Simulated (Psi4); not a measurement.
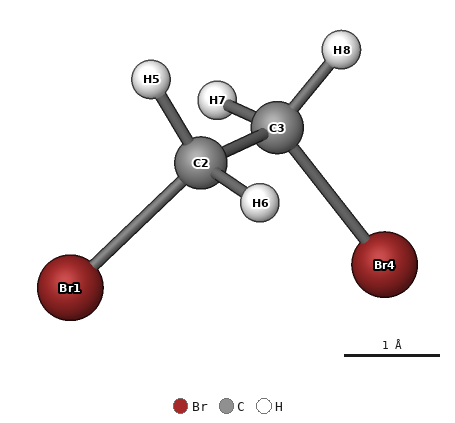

Fig. 1: The structure (ball-and-stick view, seen at a tilt; atoms are numbered from 1 in the order of the input). Bond lengths as drawn: Br–C 1.94 Å, C–C 1.50 Å and C–H 1.09 Å.

# Run report: C2H4Br2 (charge +1), energy and gradient calculation

System: C2H4Br2, charge +1, multiplicity 2.
Method: SVWN5/def2-SVP, UKS (Psi4 1.11).

The run did not end well. The geometry is that of the parent species in another charge or spin state. The geometry comes from this level: PBE0-D4/def2-TZVP.

### The input (c2h4br2.py)
```python
import psi4

psi4.set_memory(1600000000)
psi4.set_num_threads(1)
psi4.set_output_file('c2h4br2.out', False)

geom = psi4.geometry("""
1 2
Br    -2.136900     0.202700    -0.670800
C     -0.454500     0.602500     0.204400
C      0.638500    -0.358800    -0.161400
Br     0.347400    -2.139200     0.546800
H     -0.182100     1.607400    -0.119900
H     -0.654000     0.606100     1.273700
H      0.743700    -0.466600    -1.238600
H      1.582700    -0.019600     0.265800
units angstrom
symmetry c1
""")

options = {'basis': 'def2-SVP', 'reference': 'uks', 'puream': True, 'e_convergence': 1e-09, 'd_convergence': 1e-08, 'scf_type': 'pk', 'dft_radial_points': 99, 'dft_spherical_points': 590, 'maxiter': 200}
psi4.set_options(options)

result, w = psi4.gradient('scf', dft_functional={"name": "SVWN5", "x_functionals": {"LDA_X": {}}, "c_functionals": {"LDA_C_VWN": {}}}, molecule=geom, return_wfn=True)
psi4.oeprop(w, 'DIPOLE', 'WIBERG_LOWDIN_INDICES', 'MAYER_INDICES')
print('gradient / Eh bohr^-1')
print(result.np.round(6))
print(f'energy = {w.energy():.10f} Eh')
```

Launch command:
```bash
python c2h4br2.py
```

### Log
```
Psi4 1.11 release

gradient() will perform analytic gradient computation.

   => Loading Basis Set <=

    Name: DEF2-SVP
    Role: ORBITAL
    Keyword: BASIS

         ---------------------------------------------------------
                                   SCF
                              UKS Reference
                        1 Threads,   1525 MiB Core
         ---------------------------------------------------------

  ==> Geometry <==

    Molecular point group: c1
    Full point group: C1

    Geometry (in Angstrom), charge = 1, multiplicity = 2:

       Center              X                  Y                   Z               Mass
    ------------   -----------------  -----------------  -----------------  -----------------
         BR          -1.397050097152     0.999825724978    -0.621907997408    78.918337600000
         C            0.285349902848     1.399625724978     0.253292002592    12.000000000000
         C            1.378349902848     0.438325724978    -0.112507997408    12.000000000000
         BR           1.087249902848    -1.342074275022     0.595692002592    78.918337600000
         H            0.557749902848     2.404525724978    -0.071007997408     1.007825032230
         H            0.085849902848     1.403225724978     1.322592002592     1.007825032230
         H            1.483549902848     0.330525724978    -1.189707997408     1.007825032230
         H            2.322549902848     0.777525724978     0.314692002592     1.007825032230

  Running in c1 symmetry.

  Rotational constants: A =      0.25510  B =      0.03124  C =      0.02864 [cm^-1]
  Rotational constants: A =   7647.66818  B =    936.43458  C =    858.58496 [MHz]
  Nuclear repulsion =  454.333054462733458

  Charge       = 1
  Multiplicity = 2
  Electrons    = 85
  Nalpha       = 43
  Nbeta        = 42

  ==> Algorithm <==

  SCF Algorithm Type is PK.
  DIIS enabled.
  MOM disabled.
  Fractional occupation disabled.
  Guess Type is SAD.
  Energy threshold   = 1.00e-09
  Density threshold  = 1.00e-08
  Integral threshold = 1.00e-12

  ==> Primary Basis <==

  Basis Set: DEF2-SVP
    Blend: DEF2-SVP
    Number of shells: 48
    Number of basis functions: 112
    Number of Cartesian functions: 120
    Spherical Harmonics?: true
    Max angular momentum: 2

  ==> DFT Potential <==

   => LibXC <=

    Version 7.1.2

   => Composite Functional: SVWN5 <=

    Slater exchange
    Vosko, Wilk & Nusair (VWN5)

    Deriv               =              1
    GGA                 =          FALSE
    Meta                =          FALSE

    Exchange Hybrid     =          FALSE
    MP2 Hybrid          =          FALSE

   => Exchange Functionals <=

    1.0000         XC_LDA_X

   => Correlation Functionals <=

    1.0000     XC_LDA_C_VWN

   => LibXC Density Thresholds  <==

    XC_LDA_C_VWN:  1.00E-15
    XC_LDA_X:  1.00E-15

   => Molecular Quadrature <=

    Radial Scheme          =       TREUTLER
    Pruning Scheme         =           NONE
    Nuclear Scheme         =       TREUTLER

    Blocking Scheme        =         OCTREE
    BS radius alpha        =              1
    Pruning alpha          =              1
    Radial Points          =             99
    Spherical Points       =            590
    Total Points           =         432039
    Total Blocks           =           3112
    Max Points             =            256
    Max Functions          =            101
    Weights Tolerance      =       1.00E-15

  ==> Integral Setup <==

  Using in-core PK algorithm.
   Calculation information:
      Number of atoms:                   8
      Number of AO shells:              48
      Number of primitives:            104
      Number of atomic orbitals:       120
      Number of basis functions:       112

      Integral cutoff                 1.00e-12
      Number of threads:                 1

  Performing in-core PK
  Using 40049912 doubles for integral storage.
  We computed 573731 shell quartets total.
  Whereas there are 692076 unique shell quartets.

  ==> DiskJK: Disk-Based J/K Matrices <==

    J tasked:                  Yes
    K tasked:                   No
    wK tasked:                  No
    Memory [MiB]:             1029
    Schwarz Cutoff:          1E-12

  Cached 33.4% of DFT collocation blocks in 0.081 [GiB].

  Minimum eigenvalue in the overlap matrix is 3.3282865694E-03.
  Reciprocal condition number of the overlap matrix is 6.0069436914E-04.
    Using symmetric orthogonalization.

  ==> Pre-Iterations <==

  SCF Guess: Superposition of Atomic Densities via on-the-fly atomic UHF (no occupation information).

   -------------------------
    Irrep   Nso     Nmo
   -------------------------
     A        112     112
   -------------------------
    Total     112     112
   -------------------------

  ==> Iterations <==

                        Total Energy        Delta E     RMS |[F,P]|

   @UKS iter SAD: -5215.48506358874874   -5.21549e+03   0.00000e+00
   @UKS iter   1: -5217.33301903424672   -1.84796e+00   1.77309e-02 DIIS/ADIIS
   @UKS iter   2: -5216.57464184533183    7.58377e-01   1.86221e-02 DIIS/ADIIS
   @UKS iter   3: -5217.65615098051785   -1.08151e+00   7.98543e-03 DIIS/ADIIS
   @UKS iter   4: -5218.05645486778576   -4.00304e-01   5.73864e-04 DIIS/ADIIS
   @UKS iter   5: -5218.05112577119235    5.32910e-03   6.28897e-04 DIIS/ADIIS
   @UKS iter   6: -5218.00079557571189    5.03302e-02   1.82589e-03 DIIS/ADIIS
   @UKS iter   7: -5218.05412846973286   -5.33329e-02   4.90099e-04 DIIS/ADIIS
   @UKS iter   8: -5218.05562182045469   -1.49335e-03   4.16656e-04 DIIS/ADIIS
   @UKS iter   9: -5218.05358461563992    2.03720e-03   5.25696e-04 DIIS/ADIIS
[... 181 lines of further cycles ...]
   @UKS iter 191: -5218.05020830710691    6.74529e-03   5.20013e-04 DIIS/ADIIS
   @UKS iter 192: -5218.05558369931987   -5.37539e-03   3.72041e-04 DIIS/ADIIS
   @UKS iter 193: -5218.05015844284299    5.42526e-03   6.33012e-04 DIIS/ADIIS
   @UKS iter 194: -5218.05810590518013   -7.94746e-03   4.71771e-05 DIIS
   @UKS iter 195: -5218.05814055211249   -3.46469e-05   1.74227e-05 DIIS
   @UKS iter 196: -5218.04998902331226    8.15153e-03   5.36872e-04 DIIS/ADIIS
   @UKS iter 197: -5218.05511587801811   -5.12685e-03   4.03840e-04 DIIS/ADIIS
   @UKS iter 198: -5218.05785707617179   -2.74120e-03   1.26205e-04 DIIS/ADIIS
   @UKS iter 199: -5218.05014651752481    7.71056e-03   5.24779e-04 DIIS/ADIIS
   @UKS iter 200: -5218.05722758906359   -7.08107e-03   2.24471e-04 DIIS/ADIIS

PsiException: Could not converge SCF iterations in 200 iterations.

  Failed to converge.
```

### Standard output
```
Traceback (most recent call last):
  [frames left out]
psi4.driver.p4util.exceptions.SCFConvergenceError: Could not converge SCF iterations in 200 iterations.
```

### Outcome

| quantity | value |
| --- | --- |
| outcome | not converged |
| hardware | 1 thread of Intel Xeon (Sapphire Rapids), 16 GiB of memory available, shared host |
| wall time | 3.9 min |
| peak memory | 0.63 GiB |

### Diagnosis

The run did not converge: “psi4.driver.p4util.exceptions.SCFConvergenceError: Could not converge SCF iterations in 200 iterations.” Its last values are not results.
